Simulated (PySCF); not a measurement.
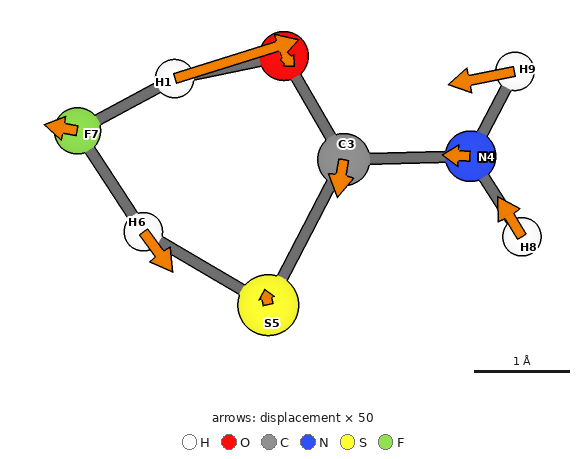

A relaxation of CH4FNOS. The starting structure is drawn; orange arrows show the displacements, 50 times their true length. The two geometries are superimposed by the best rigid fit.

A ball-and-stick model, seen face on.

The reaction that was planned forms S5–H6, H1–F7 and breaks H1–O2, H6–F7 (atoms numbered from 1 in input order).

Theory: RKS PBE0-D4/def2-TZVP, partitioned rational-function steps on a Bofill-updated Hessian in PySCF. 

Atoms of which element are displaced furthest, and by how much?

Hydrogen: up to 0.028 Å, against 0.008 Å for carbon.

What did the optimiser do to the structure, and how much energy did it gain?

An H atom moves most after the best rigid fit: 0.028 Å. By element the largest moves are H 0.028 Å, C 0.008 Å, F 0.007 Å, N 0.006 Å, S 0.004 Å, O 0.003 Å. Among the contacts that change: F–H 1.162 → 1.195 Å, H–O 1.175 → 1.149 Å, F–H 1.273 → 1.289 Å, H–S 1.527 → 1.515 Å. The energy falls by 0.009 eV in 4 geometry steps.

Run time: the PySCF run behind this (9 atoms in its input) needed 98 s (wall time) on 4 threads of Arm Neoverse V1. The host was shared with other jobs.
